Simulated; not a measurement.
## Geometry relaxation, with input and output: GaAs (part 1 of 5)

GaAs (10 atoms in the cell), computed with DFT PBE, scalar-relativistic, plane waves, PAW.

The run did not end well. It belongs to a series of runs on one base structure; here: zigzag ribbon, 5 formula units a period, edge spins opposed.

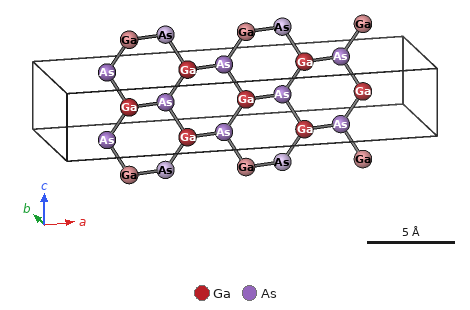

Figure 1. The input geometry (ball-and-stick view of the cell of the calculation, with the vacuum cut short, seen slightly off an axis; neighbours outside the cell are drawn fainter). An atom can appear more than once, as a periodic image. Near neighbours in the periodic cell (some may lie outside the picture): Ga has 3 As at 2.41 Å; Ga has 2 As at 2.41 Å; As has 2 Ga at 2.41 Å; As has 3 Ga at 2.41 Å.

## What the run reported

```csv
quantity,value
outcome,stopped at the time limit
hardware,"4 threads of AMD EPYC (Zen 3), 32 GiB of memory available, shared host"
wall time,18 min (CPU time 71 min)
peak memory,2.6 GiB
```

## Diagnosis

The run was cut off by its time limit, so the output is incomplete. Warnings of the run: the magnetisation did not meet its threshold.

## Input file
```yaml
crystal:
  lattice:
    - [24.2, 0.0, 0.0]
    - [0.0, 9.9, 0.0]
    - [0.0, 0.0, 4.0437978173]
  atoms:
    - { symbol: Ga, position: [0.2346945729, 0.470756444, 0.5] }
    - { symbol: Ga, position: [0.3794066241, 0.470756444, 0.0] }
    - { symbol: Ga, position: [0.5241186752, 0.470756444, 0.5] }
    - { symbol: Ga, position: [0.6688307263, 0.470756444, 0.0] }
    - { symbol: Ga, position: [0.8135427775, 0.470756444, 0.5], spin: -1.0 }
    - { symbol: As, position: [0.1864572225, 0.529243556, 0.0], spin: 1.0 }
    - { symbol: As, position: [0.3311692737, 0.529243556, 0.5] }
    - { symbol: As, position: [0.4758813248, 0.529243556, 0.0] }
    - { symbol: As, position: [0.6205933759, 0.529243556, 0.5] }
    - { symbol: As, position: [0.7653054271, 0.529243556, 0.0] }
basis:
  ecutwfc: 420
kpoints:
  mp_grid: { grid: [1, 1, 13] }
hamiltonian:
  xc: pbe
scf:
  occupations: { method: gaussian, width: 0.05 }
output:
  forces: true
  stress: true
  eigenvalues: true
  populations: true
  write_density: true
  write_potential: true
  elf: true
  volumetric_format: npy
magnetization:
  spin_polarized: true
relax:
  adjacent_minimum: "off"
  f_tol: 0.02
  max_steps: 45
  cell: { fix: [a, b, alpha, beta, gamma], stress_tol: 0.03 }
```

Launch command:
```bash
dft run input.yaml --threads 4 --pin off --max-ram 11264MiB --backend cpu --events-out ev --progress --plain --runs-dir out
```

## Output
```
Engine: dft, x86_64-unknown-linux-gnu
Pseudopotentials: kind: paw
Pseudopotential: Ga, paw, valence charge 13, recommended cutoff 420 eV (normal), Ga.paw
Pseudopotential: As, paw, valence charge 15, recommended cutoff 420 eV (normal), As.paw
Functional definition: PBE
  parameter kappa = 0.804
  parameter beta = 0.06672455060314922
  exchange = pbe_x(kappa = kappa, mu = beta*pi^2/3)
  correlation = pbe_c(beta = beta)
Crystal: 10 atoms, lattice volume = 968.813 Å³
Basis set: ecut = 420 eV, 18961 PW (Γ), exchange–correlation on 324×144×60 points (8 copies of the dense FFT grid, shifted against one another)
Bands: 86, of which v1, the nominal top of the filled ones, is band 70 counted from 1 (69 counted from 0)
Symmetry: 2 space group operations
Space group: Pm (ITA 6), of the structure as read, at distance tolerance 9.9e-5 Å
Magnetic group: BNS 6.18 (UNI 25), of the structure as read, at distance tolerance 9.9e-5 Å
k-points: 7 of 13
Non-local potential: Ga, projectors of the file, l = 0: 2, l = 1: 2, l = 2: 3, l = 3: 1
Non-local potential: As, projectors of the file, l = 0: 2, l = 1: 2, l = 2: 3, l = 3: 1
PAW form: soft (Blöchl's): semilocal exchange-correlation on the pseudo side does not see the compensation charge
PAW one-centre angular grid: Ga, 590 points (default); XC on 64 Gauss nodes
PAW one-centre angular grid: As, 590 points (default); XC on 64 Gauss nodes
Initial density: superposition of atomic densities (neutral atoms: chi_scale 0, normalization atom)
Starting moments: Σ|m| = 2 μB on 2 of 10 sites
Starting magnetic order: compensated ferrimagnet; no operation exchanges its spin sublattices
Initial wavefunctions: pseudopotential atomic-orbital guess
Functional: x = pbe(κ = 0.804, μ = 0.2195149727645171), c = pbe(β = 0.06672455060314922)
SCF iter   1: F=—  HF=-43194.648973 eV  |F-HF|=—  |Δ(HF+E_count)|=         —  Δρ=2.17e-2 (↑2.12e-2 ↓2.17e-2)  dr2=1.68e1  dr2_m=3.24e0  M=0.000 μB ∫|m|=0.194 μB  β_m=0.30  ethr=3.10e-3  ⟨swp⟩=6.2  Hψ=4702  notcnv=0  defer=35
preconditioner: auto → Resta (q_TF=auto, 1.976 Å⁻¹)  ε∞=1.7  [insulator: Δε(μ)=0.172 eV  Ē_g=13.466 eV  σ=0.050 eV  W_gap=0.99  n_scr=130 (ndim 8)  ℏωp=11.3 eV  f_vac=0.648  D(μ)=0.18/eV (n_scr^D=0)  ε∞_Penn≈1.7  vacuum switching on, ρ_ref=1.3e-2 e/Å³]
spin=Collinear: Resta preconditioning applied to the charge; magnetization (m = ρ↑ − ρ↓) channel mixes plain (no charge-response kernel on spin).
SCF iter   2: F=—  HF=-43203.946263 eV  |F-HF|=—  |Δ(HF+E_count)|=    9.30e0  Δρ=2.15e-2 (↑2.15e-2 ↓1.89e-2)  dr2=2.67e2  dr2_m=1.60e0  M=0.083 μB ∫|m|=0.226 μB  β_m=0.30  ethr=3.10e-3  ⟨swp⟩=3.7  Hψ=1797  notcnv=0  defer=137
SCF iter   3: F=—  HF=-43193.885541 eV  |F-HF|=—  |Δ(HF+E_count)|=    1.01e1  Δρ=1.15e-2 (↑1.11e-2 ↓1.15e-2)  dr2=1.35e1  dr2_m=7.99e-1  M=0.000 μB ∫|m|=0.120 μB  β_m=0.30  ethr=3.10e-3  ⟨swp⟩=3.0  Hψ=1623  notcnv=0  defer=140
SCF iter   4: F=—  HF=-43193.129133 eV  |F-HF|=—  |Δ(HF+E_count)|=   7.56e-1  Δρ=7.54e-3 (↑7.42e-3 ↓7.54e-3)  dr2=9.36e-1  dr2_m=3.94e-1  M=0.013 μB ∫|m|=0.164 μB  β_m=0.30  ethr=3.10e-3  ⟨swp⟩=2.8  Hψ=1520  notcnv=0  defer=116
SCF iter   5: F=—  HF=-43193.022054 eV  |F-HF|=—  |Δ(HF+E_count)|=   1.07e-1  Δρ=5.24e-3 (↑4.97e-3 ↓5.24e-3)  dr2=4.70e-1  dr2_m=1.95e-1  M=0.061 μB ∫|m|=0.150 μB  β_m=0.30  ethr=6.69e-4  ⟨swp⟩=3.3  Hψ=1479  notcnv=0  defer=117
SCF iter   6: F=—  HF=-43192.988267 eV  |F-HF|=—  |Δ(HF+E_count)|=   3.38e-2  Δρ=3.61e-3 (↑3.41e-3 ↓3.61e-3)  dr2=2.19e-1  dr2_m=9.72e-2  M=0.097 μB ∫|m|=0.283 μB  β_m=0.30  ethr=3.36e-4  ⟨swp⟩=2.9  Hψ=1422  notcnv=0  defer=123
SCF iter   7: F=—  HF=-43192.989786 eV  |F-HF|=—  |Δ(HF+E_count)|=   1.52e-3  Δρ=2.41e-3 (↑2.40e-3 ↓2.41e-3)  dr2=2.29e-1  dr2_m=4.83e-2  M=0.104 μB ∫|m|=0.190 μB  β_m=0.30  ethr=1.56e-4  ⟨swp⟩=2.6  Hψ=1298  notcnv=0  defer=115
SCF iter   8: F=—  HF=-43192.992482 eV  |F-HF|=—  |Δ(HF+E_count)|=   2.70e-3  Δρ=1.97e-3 (↑1.72e-3 ↓1.97e-3)  dr2=2.53e-1  dr2_m=2.50e-2  M=0.165 μB ∫|m|=0.344 μB  β_m=0.30  ethr=1.56e-4  ⟨swp⟩=1.7  Hψ=1147  notcnv=0  defer=113
SCF iter   9: F=—  HF=-43192.989760 eV  |F-HF|=—  |Δ(HF+E_count)|=   2.72e-3  Δρ=1.26e-3 (↑1.19e-3 ↓1.26e-3)  dr2=1.37e-2  dr2_m=1.30e-2  M=0.156 μB ∫|m|=0.379 μB  β_m=1.00  ethr=1.56e-4  ⟨swp⟩=1.0  Hψ=1194  notcnv=0  defer=113
SCF iter  10: F=—  HF=-43192.995991 eV  |F-HF|=—  |Δ(HF+E_count)|=   6.23e-3  Δρ=8.39e-4 (↑7.88e-4 ↓8.39e-4)  dr2=1.04e-2  dr2_m=5.34e-3  M=0.326 μB ∫|m|=0.638 μB  β_m=1.00  ethr=9.79e-6  ⟨swp⟩=2.0  Hψ=1334  notcnv=0  defer=113
SCF iter  11: F=—  HF=-43193.027733 eV  |F-HF|=—  |Δ(HF+E_count)|=   3.17e-2  Δρ=1.35e-3 (↑1.15e-3 ↓1.35e-3)  dr2=3.31e-2  dr2_m=1.27e-2  M=0.585 μB ∫|m|=1.014 μB  β_m=1.00  ethr=7.45e-6  ⟨swp⟩=2.2  Hψ=1869  notcnv=0  defer=113
SCF iter  12: F=—  HF=-43193.070071 eV  |F-HF|=—  |Δ(HF+E_count)|=   4.23e-2  Δρ=8.53e-4 (↑4.58e-4 ↓8.53e-4)  dr2=7.12e-2  dr2_m=2.48e-3  M=0.622 μB ∫|m|=1.178 μB  β_m=1.00  ethr=7.45e-6  ⟨swp⟩=2.8  Hψ=1946  notcnv=0  defer=113
SCF iter  13: F=—  HF=-43193.076994 eV  |F-HF|=—  |Δ(HF+E_count)|=   6.92e-3  Δρ=6.32e-4 (↑3.60e-4 ↓6.32e-4)  dr2=9.65e-2  dr2_m=3.46e-4  M=0.613 μB ∫|m|=1.243 μB  β_m=0.30  ethr=7.45e-6  ⟨swp⟩=2.1  Hψ=1529  notcnv=0  defer=111
Mixer restart at iter 13: flushing history
spin-set hold released at iteration 13 (site moments contracting): the magnetisation degrees of freedom join the quasi-Newton model from the next iteration; the mixer history was flushed
SCF iter  14: F=—  HF=-43193.123955 eV  |F-HF|=—  |Δ(HF+E_count)|=   4.70e-2  Δρ=2.42e-3 (↑1.01e-3 ↓2.42e-3)  dr2=1.76e0  dr2_m=9.99e-3  M=0.305 μB ∫|m|=0.852 μB  β_m=0.14  ethr=7.45e-6  ⟨swp⟩=3.5  Hψ=1573  notcnv=0  defer=114  recentre
SCF iter  15: F=—  HF=-43193.071299 eV  |F-HF|=—  |Δ(HF+E_count)|=   5.27e-2  Δρ=4.43e-4 (↑2.75e-4 ↓4.43e-4)  dr2=4.24e-2  dr2_m=1.86e-4  M=0.605 μB ∫|m|=1.223 μB  β_m=0.06  ethr=7.45e-6  ⟨swp⟩=2.3  Hψ=1676  notcnv=0  defer=114
SCF iter  16: F=—  HF=-43193.067967 eV  |F-HF|=—  |Δ(HF+E_count)|=   3.33e-3  Δρ=2.49e-4 (↑2.19e-4 ↓2.49e-4)  dr2=7.80e-3  dr2_m=7.78e-5  M=0.593 μB ∫|m|=1.198 μB  β_m=0.18  ethr=7.45e-6  ⟨swp⟩=1.1  Hψ=1118  notcnv=0  defer=114
SCF iter  17: F=—  HF=-43193.071129 eV  |F-HF|=—  |Δ(HF+E_count)|=   3.16e-3  Δρ=6.08e-4 (↑3.48e-4 ↓6.08e-4)  dr2=1.07e-1  dr2_m=8.22e-4  M=0.510 μB ∫|m|=1.115 μB  β_m=0.15  ethr=5.57e-6  ⟨swp⟩=2.0  Hψ=1324  notcnv=0  defer=114  recentre
SCF iter  18: F=—  HF=-43193.068202 eV  |F-HF|=—  |Δ(HF+E_count)|=   2.93e-3  Δρ=3.13e-4 (↑1.91e-4 ↓3.13e-4)  dr2=2.69e-2  dr2_m=2.47e-4  M=0.548 μB ∫|m|=1.153 μB  β_m=0.36  ethr=5.57e-6  ⟨swp⟩=1.1  Hψ=1111  notcnv=0  defer=114
SCF iter  19: F=—  HF=-43193.067473 eV  |F-HF|=—  |Δ(HF+E_count)|=   7.29e-4  Δρ=2.08e-4 (↑1.26e-4 ↓2.08e-4)  dr2=1.12e-2  dr2_m=1.09e-4  M=0.553 μB ∫|m|=1.172 μB  β_m=0.35  ethr=5.57e-6  ⟨swp⟩=1.0  Hψ=1090  notcnv=0  defer=114
SCF iter  20: F=—  HF=-43193.067175 eV  |F-HF|=—  |Δ(HF+E_count)|=   2.98e-4  Δρ=1.52e-4 (↑8.72e-5 ↓1.52e-4)  dr2=5.25e-3  dr2_m=5.76e-5  M=0.557 μB ∫|m|=1.182 μB  β_m=0.41  ethr=5.57e-6  ⟨swp⟩=1.0  Hψ=1152  notcnv=0  defer=114
SCF iter  21: F=—  HF=-43193.066883 eV  |F-HF|=—  |Δ(HF+E_count)|=   2.93e-4  Δρ=3.54e-5 (↑3.54e-5 ↓3.46e-5)  dr2=1.20e-4  dr2_m=7.85e-6  M=0.563 μB ∫|m|=1.200 μB  β_m=0.42  ethr=3.75e-6  ⟨swp⟩=1.1  Hψ=1091  notcnv=0  defer=114
SCF iter  22: F=—  HF=-43193.066894 eV  |F-HF|=—  |Δ(HF+E_count)|=   1.11e-5  Δρ=2.39e-5 (↑1.99e-5 ↓2.39e-5)  dr2=5.89e-6  dr2_m=4.02e-6  M=0.560 μB ∫|m|=1.208 μB  β_m=0.49  ethr=8.60e-8  ⟨swp⟩=2.0  Hψ=1376  notcnv=0  defer=114
SCF iter  23: F=—  HF=-43193.067076 eV  |F-HF|=—  |Δ(HF+E_count)|=   1.82e-4  Δρ=3.32e-5 (↑1.55e-5 ↓3.32e-5)  dr2=7.94e-5  dr2_m=4.85e-6  M=0.554 μB ∫|m|=1.217 μB  β_m=0.36  ethr=4.20e-9  ⟨swp⟩=2.6  Hψ=1664  notcnv=0  defer=114
SCF iter  24: F=—  HF=-43193.067133 eV  |F-HF|=—  |Δ(HF+E_count)|=   5.65e-5  Δρ=2.99e-5 (↑2.99e-5 ↓2.49e-5)  dr2=8.47e-6  dr2_m=6.24e-6  M=0.532 μB ∫|m|=1.238 μB  β_m=0.65  ethr=4.20e-9  ⟨swp⟩=3.1  Hψ=2304  notcnv=0  defer=114
SCF iter  25: F=—  HF=-43193.067160 eV  |F-HF|=—  |Δ(HF+E_count)|=   2.74e-5  Δρ=2.99e-5 (↑2.99e-5 ↓2.87e-5)  dr2=2.42e-6  dr2_m=7.36e-6  M=0.525 μB ∫|m|=1.247 μB  β_m=0.57  ethr=4.20e-9  ⟨swp⟩=2.5  Hψ=1618  notcnv=0  defer=114
SCF iter  26: F=—  HF=-43193.067111 eV  |F-HF|=—  |Δ(HF+E_count)|=   4.93e-5  Δρ=2.36e-5 (↑2.36e-5 ↓2.32e-5)  dr2=1.71e-6  dr2_m=4.72e-6  M=0.540 μB ∫|m|=1.230 μB  β_m=0.75  ethr=1.73e-9  ⟨swp⟩=3.1  Hψ=2276  notcnv=0  defer=114
SCF iter  27: F=—  HF=-43193.067049 eV  |F-HF|=—  |Δ(HF+E_count)|=   6.14e-5  Δρ=2.30e-5 (↑2.30e-5 ↓2.14e-5)  dr2=2.25e-6  dr2_m=4.19e-6  M=0.559 μB ∫|m|=1.208 μB  β_m=0.48  ethr=1.22e-9  ⟨swp⟩=3.6  Hψ=2574  notcnv=0  defer=114
SCF iter  28: F=—  HF=-43193.067103 eV  |F-HF|=—  |Δ(HF+E_count)|=   5.33e-5  Δρ=2.41e-5 (↑2.41e-5 ↓2.17e-5)  dr2=3.31e-6  dr2_m=4.45e-6  M=0.542 μB ∫|m|=1.227 μB  β_m=0.98  ethr=1.22e-9  ⟨swp⟩=3.4  Hψ=2558  notcnv=0  defer=114
SCF iter  29: F=—  HF=-43193.067170 eV  |F-HF|=—  |Δ(HF+E_count)|=   6.74e-5  Δρ=3.35e-5 (↑3.35e-5 ↓2.71e-5)  dr2=1.38e-5  dr2_m=7.76e-6  M=0.522 μB ∫|m|=1.249 μB  β_m=0.39  ethr=1.22e-9  ⟨swp⟩=3.5  Hψ=2563  notcnv=0  defer=114  recentre
SCF iter  30: F=—  HF=-43193.067164 eV  |F-HF|=—  |Δ(HF+E_count)|=   6.39e-6  Δρ=3.17e-5 (↑3.17e-5 ↓2.73e-5)  dr2=4.24e-6  dr2_m=7.38e-6  M=0.524 μB ∫|m|=1.248 μB  β_m=0.33  ethr=1.22e-9  ⟨swp⟩=2.0  Hψ=1725  notcnv=0  defer=114
SCF iter  31: F=—  HF=-43193.067359 eV  |F-HF|=—  |Δ(HF+E_count)|=   1.96e-4  Δρ=5.84e-5 (↑5.84e-5 ↓5.25e-5)  dr2=9.80e-6  dr2_m=2.62e-5  M=0.482 μB ∫|m|=1.294 μB  β_m=0.71  ethr=1.22e-9  ⟨swp⟩=4.0  Hψ=2706  notcnv=0  defer=114  recentre
SCF iter  32: F=—  HF=-43193.067081 eV  |F-HF|=—  |Δ(HF+E_count)|=   2.78e-4  Δρ=2.36e-5 (↑2.36e-5 ↓2.14e-5)  dr2=2.39e-6  dr2_m=4.25e-6  M=0.549 μB ∫|m|=1.220 μB  β_m=0.85  ethr=1.22e-9  ⟨swp⟩=4.3  Hψ=2819  notcnv=0  defer=114
SCF iter  33: F=—  HF=-43193.067148 eV  |F-HF|=—  |Δ(HF+E_count)|=   6.69e-5  Δρ=2.90e-5 (↑2.90e-5 ↓2.71e-5)  dr2=3.32e-6  dr2_m=6.61e-6  M=0.528 μB ∫|m|=1.243 μB  β_m=0.60  ethr=1.22e-9  ⟨swp⟩=3.6  Hψ=2593  notcnv=0  defer=114
SCF iter  34: F=—  HF=-43193.067069 eV  |F-HF|=—  |Δ(HF+E_count)|=   7.89e-5  Δρ=2.40e-5 (↑2.40e-5 ↓2.13e-5)  dr2=2.27e-6  dr2_m=4.30e-6  M=0.553 μB ∫|m|=1.215 μB  β_m=0.28  ethr=1.22e-9  ⟨swp⟩=3.7  Hψ=2599  notcnv=0  defer=114
SCF iter  35: F=—  HF=-43193.067009 eV  |F-HF|=—  |Δ(HF+E_count)|=   6.05e-5  Δρ=2.85e-5 (↑2.85e-5 ↓2.49e-5)  dr2=4.54e-6  dr2_m=5.85e-6  M=0.569 μB ∫|m|=1.196 μB  β_m=0.79  ethr=1.22e-9  ⟨swp⟩=3.5  Hψ=2583  notcnv=0  defer=114
SCF iter  36: F=—  HF=-43193.067061 eV  |F-HF|=—  |Δ(HF+E_count)|=   5.20e-5  Δρ=2.41e-5 (↑2.41e-5 ↓2.13e-5)  dr2=2.25e-6  dr2_m=4.34e-6  M=0.555 μB ∫|m|=1.212 μB  β_m=0.70  ethr=1.22e-9  ⟨swp⟩=3.4  Hψ=2576  notcnv=0  defer=114
SCF iter  37: F=—  HF=-43193.067054 eV  |F-HF|=—  |Δ(HF+E_count)|=   6.83e-6  Δρ=2.48e-5 (↑2.48e-5 ↓2.11e-5)  dr2=3.45e-6  dr2_m=4.42e-6  M=0.557 μB ∫|m|=1.210 μB  β_m=0.85  ethr=1.22e-9  ⟨swp⟩=2.0  Hψ=1615  notcnv=0  defer=114
SCF iter  38: F=—  HF=-43193.067043 eV  |F-HF|=—  |Δ(HF+E_count)|=   1.09e-5  Δρ=2.49e-5 (↑2.49e-5 ↓2.18e-5)  dr2=2.68e-6  dr2_m=4.58e-6  M=0.560 μB ∫|m|=1.206 μB  β_m=0.07  ethr=1.22e-9  ⟨swp⟩=2.4  Hψ=1609  notcnv=0  defer=114
SCF iter  39: F=—  HF=-43193.067068 eV  |F-HF|=—  |Δ(HF+E_count)|=   2.51e-5  Δρ=2.50e-5 (↑2.50e-5 ↓2.14e-5)  dr2=3.09e-6  dr2_m=4.49e-6  M=0.553 μB ∫|m|=1.215 μB  β_m=0.15  ethr=1.22e-9  ⟨swp⟩=3.0  Hψ=2247  notcnv=0  defer=114
SCF iter  40: F=—  HF=-43193.067112 eV  |F-HF|=—  |Δ(HF+E_count)|=   4.39e-5  Δρ=2.62e-5 (↑2.62e-5 ↓2.17e-5)  dr2=4.00e-6  dr2_m=4.86e-6  M=0.539 μB ∫|m|=1.230 μB  β_m=0.23  ethr=1.22e-9  ⟨swp⟩=3.2  Hψ=2370  notcnv=0  defer=114
SCF iter  41: F=—  HF=-43193.067021 eV  |F-HF|=—  |Δ(HF+E_count)|=   9.11e-5  Δρ=2.66e-5 (↑2.66e-5 ↓2.24e-5)  dr2=3.51e-6  dr2_m=5.07e-6  M=0.566 μB ∫|m|=1.199 μB  β_m=0.02  ethr=1.22e-9  ⟨swp⟩=3.9  Hψ=2657  notcnv=0  defer=114
SCF iter  42: F=—  HF=-43193.067105 eV  |F-HF|=—  |Δ(HF+E_count)|=   8.43e-5  Δρ=2.38e-5 (↑2.38e-5 ↓2.22e-5)  dr2=1.28e-6  dr2_m=4.54e-6  M=0.541 μB ∫|m|=1.228 μB  β_m=0.06  ethr=1.22e-9  ⟨swp⟩=3.9  Hψ=2650  notcnv=0  defer=114
SCF iter  43: F=—  HF=-43193.067588 eV  |F-HF|=—  |Δ(HF+E_count)|=   4.83e-4  Δρ=8.77e-5 (↑8.77e-5 ↓7.68e-5)  dr2=3.13e-5  dr2_m=5.70e-5  M=0.450 μB ∫|m|=1.329 μB  β_m=0.08  ethr=9.13e-10  ⟨swp⟩=4.6  Hψ=3099  notcnv=0  defer=114  recentre
SCF iter  44: F=—  HF=-43193.067039 eV  |F-HF|=—  |Δ(HF+E_count)|=   5.49e-4  Δρ=2.53e-5 (↑2.53e-5 ↓2.24e-5)  dr2=2.87e-6  dr2_m=4.76e-6  M=0.562 μB ∫|m|=1.205 μB  β_m=0.02  ethr=9.13e-10  ⟨swp⟩=4.9  Hψ=3637  notcnv=0  defer=114
SCF iter  45: F=—  HF=-43193.066871 eV  |F-HF|=—  |Δ(HF+E_count)|=   1.68e-4  Δρ=4.94e-5 (↑4.94e-5 ↓4.13e-5)  dr2=1.56e-5  dr2_m=1.71e-5  M=0.591 μB ∫|m|=1.169 μB  β_m=0.10  ethr=9.13e-10  ⟨swp⟩=4.0  Hψ=2774  notcnv=0  defer=114  recentre
SCF iter  46: F=—  HF=-43193.067005 eV  |F-HF|=—  |Δ(HF+E_count)|=   1.34e-4  Δρ=2.85e-5 (↑2.85e-5 ↓2.42e-5)  dr2=4.11e-6  dr2_m=5.80e-6  M=0.570 μB ∫|m|=1.195 μB  β_m=0.00  ethr=9.13e-10  ⟨swp⟩=4.0  Hψ=2716  notcnv=0  defer=114
SCF iter  47: F=—  HF=-43193.067065 eV  |F-HF|=—  |Δ(HF+E_count)|=   5.98e-5  Δρ=2.45e-5 (↑2.45e-5 ↓2.09e-5)  dr2=2.88e-6  dr2_m=4.32e-6  M=0.554 μB ∫|m|=1.214 μB  β_m=0.04  ethr=9.13e-10  ⟨swp⟩=3.6  Hψ=2598  notcnv=0  defer=114
SCF iter  48: F=—  HF=-43193.066960 eV  |F-HF|=—  |Δ(HF+E_count)|=   1.05e-4  Δρ=3.46e-5 (↑3.46e-5 ↓2.92e-5)  dr2=6.73e-6  dr2_m=8.53e-6  M=0.579 μB ∫|m|=1.184 μB  β_m=0.04  ethr=9.13e-10  ⟨swp⟩=4.0  Hψ=2715  notcnv=0  defer=114
SCF iter  49: F=—  HF=-43193.066968 eV  |F-HF|=—  |Δ(HF+E_count)|=   7.98e-6  Δρ=3.36e-5 (↑3.36e-5 ↓2.81e-5)  dr2=6.47e-6  dr2_m=8.00e-6  M=0.578 μB ∫|m|=1.185 μB  β_m=0.03  ethr=9.13e-10  ⟨swp⟩=2.1  Hψ=1594  notcnv=0  defer=114
SCF iter  50: F=—  HF=-43193.066933 eV  |F-HF|=—  |Δ(HF+E_count)|=   3.45e-5  Δρ=3.90e-5 (↑3.90e-5 ↓3.26e-5)  dr2=9.26e-6  dr2_m=1.07e-5  M=0.583 μB ∫|m|=1.178 μB  β_m=0.00  ethr=9.13e-10  ⟨swp⟩=3.0  Hψ=2255  notcnv=0  defer=114
SCF iter  51: F=—  HF=-43193.066974 eV  |F-HF|=—  |Δ(HF+E_count)|=   4.07e-5  Δρ=3.35e-5 (↑3.35e-5 ↓2.67e-5)  dr2=1.03e-5  dr2_m=7.50e-6  M=0.577 μB ∫|m|=1.186 μB  β_m=0.00  ethr=9.13e-10  ⟨swp⟩=3.0  Hψ=2284  notcnv=0  defer=114
SCF iter  52: F=—  HF=-43193.067036 eV  |F-HF|=—  |Δ(HF+E_count)|=   6.22e-5  Δρ=2.76e-5 (↑2.76e-5 ↓2.09e-5)  dr2=1.44e-5  dr2_m=4.73e-6  M=0.562 μB ∫|m|=1.203 μB  β_m=0.01  ethr=9.13e-10  ⟨swp⟩=3.4  Hψ=2570  notcnv=0  defer=114
```
